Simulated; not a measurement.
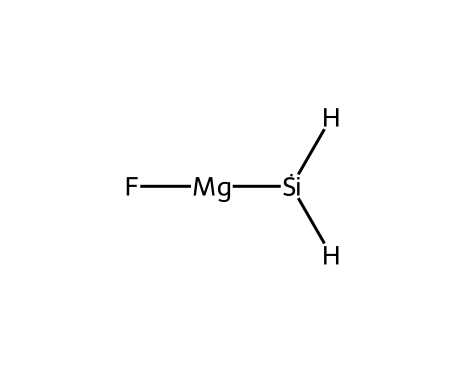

Source: calculation with the program.

2D structure. Charge 0, doublet.

Question: Transcribe the drawing into SMILES.

Answer: [F][Mg][SiH2]

Question: Give the formula, hydrogens included.

Answer: FH2MgSi.

Cost: the PBE0-D4/def2-TZVP relaxation behind this (5 atoms in its input) took 12 s of wall time on 2 threads of Intel Xeon Platinum 8488C. The host was shared with other jobs. The program was a development build.
